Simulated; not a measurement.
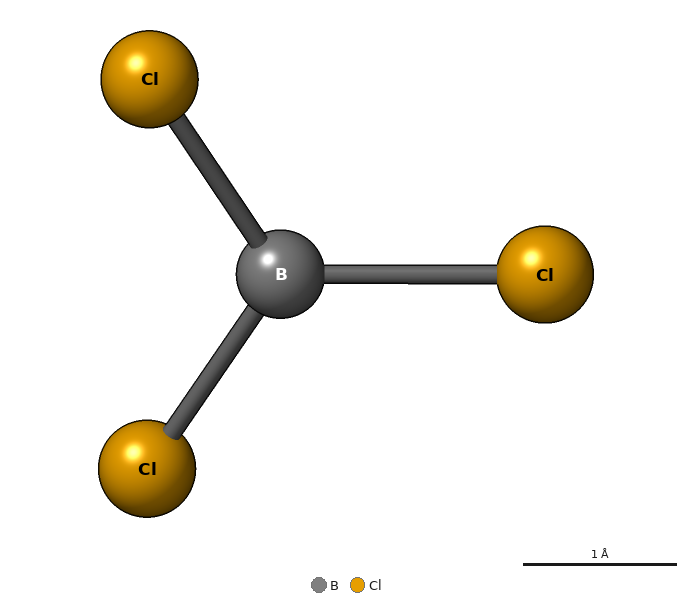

A ball-and-stick model of a molecule. Every bond is drawn as one stick, whatever its order.

The computed structure is the end point of a PBE0-D4/def2-TZVP optimisation.

**Count the atoms of each element.**

BCl₃, 4 atoms: 1 boron and 3 chlorine.

**How many sets of symmetry-equivalent atoms are there?**

2: 1 B, 3 Cl.

**How many bonds of each kind are drawn?**

3 B–Cl. Sticks follow a distance rule.

More results for the same structure follow; atom numbers are the same in all pictures, views and colours differ.

**Geometry**

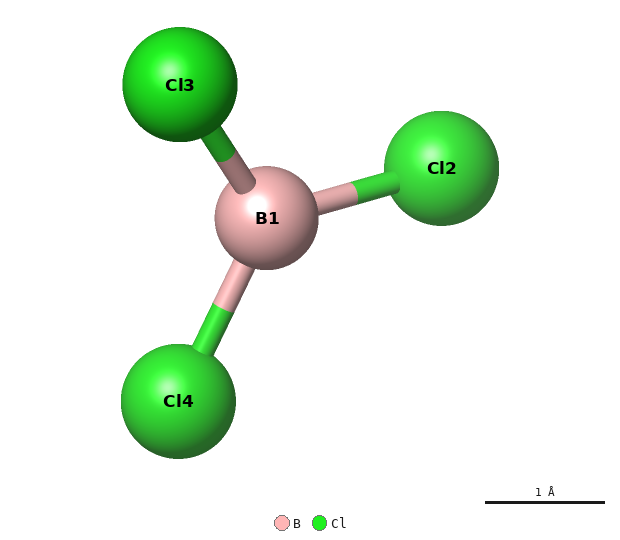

Atoms carry their numbers in the input.

List the bonds and their lengths.

```csv
bond,length (Å)
B1–Cl2,1.737
B1–Cl3,1.737
B1–Cl4,1.737
```

**Vibrations**

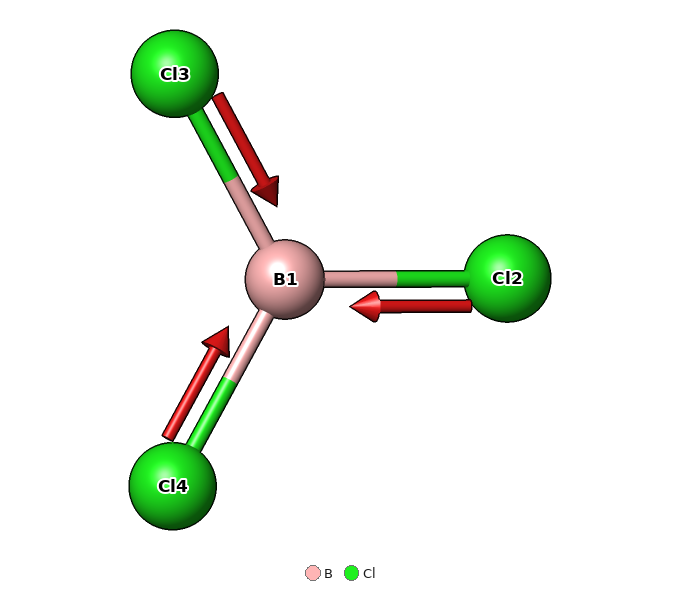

The arrows show one normal mode. Harmonic vibrations computed with RKS PBE0-D4/def2-TZVP at a stationary point of the same level.

**Describe the motion.**

Mostly in-phase stretching of 3 B–Cl bonds.

**At what wavenumber does it lie?**

476 cm⁻¹; it is mode 4 of 6 counted from the lowest.

**Electronic properties**

Method: RKS PBE0-D4/def2-TZVPP.

**Give the HOMO energy (Kohn–Sham orbital) at this level.**

−9.09 eV.

**What is the LUMO energy (Kohn–Sham orbital)?**

−1.69 eV.

**Thermal motion**

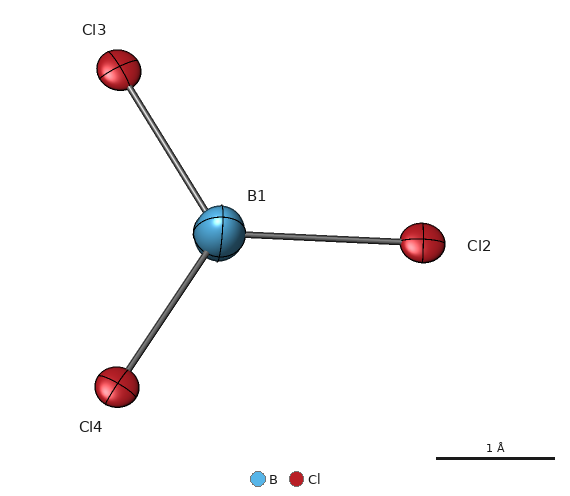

Displacement ellipsoids at the 50 % level, enlarged 3 times, from the internal vibrations of the free molecule (harmonic, no overall translation or rotation; no half-axis is drawn under 0.075 Å). Vibrations computed with RKS PBE0-D4/def2-TZVP. Temperature: 400 K.

**Which atom has the largest mean-square displacement?**

B1, with U_eq = 0.0030 Å².

Give the displacement parameters, one line for each set of equivalent atoms.

| atom | U_eq (Å²) | rms amplitudes (Å) |
| --- | --- | --- |
| B1 | 0.0030 | 0.048, 0.048, 0.068 |
| Cl2, Cl3, Cl4 | 0.0011 | 0.007, 0.040, 0.041 |

Wall times with 4 atoms in the input: PBE0-D4/def2-TZVPP, 1.2 s; PBE0-D4/def2-TZVP relaxation, 5 s; PBE0-D4/def2-TZVP vibrational analysis, 14 s. They ran on 4 threads of Arm Neoverse V1. Launch command: `dft run in.yaml --threads 4 --pin off --events-out ev --progress --plain --max-ram 9574MiB`. Each time covers all that its run computed. The hosts were shared with other jobs. The program was a development build.
